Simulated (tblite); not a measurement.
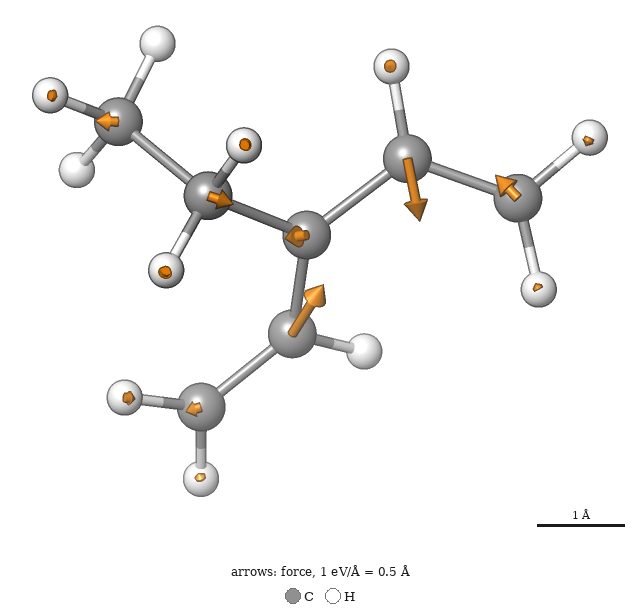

Starting geometry of C7H11 (multiplicity 2) with the computed forces as orange arrows. The picture is a ball-and-stick view, seen at a tilt.

Level of theory: GFN2-xTB geometry optimisation, gas phase in tblite 0.8.0. 

Is this structure relaxed? If not, where do the atoms go?

Answer. It isn't relaxed: the largest force vector, on a C atom, is 1.72 eV/Å. The final displacements have little in common with the starting forces (cosine between the two patterns 0.16). The atom that moves furthest after the best rigid fit is an H atom (0.97 Å). Largest moves by element: H 0.97 Å, C 0.32 Å. Some distances before and after: C–C 1.455 → 1.416 Å, C–C 1.525 → 1.500 Å, C–C 1.521 → 1.534 Å, C–H 1.084 → 1.075 Å. Among the angles between lasting bonds that change: C–C–C 123.1° → 128.1°, H–C–H 104.7° → 107.8°, C–C–C 114.5° → 117.4°. Among other motions, groups turn about C–C by about 40°. The energy falls by 0.262 eV in 85 geometry steps. The run took 0.65 s on 1 thread of Intel(R) Xeon(R) Processor @ 2.70GHz, with other jobs on the host.
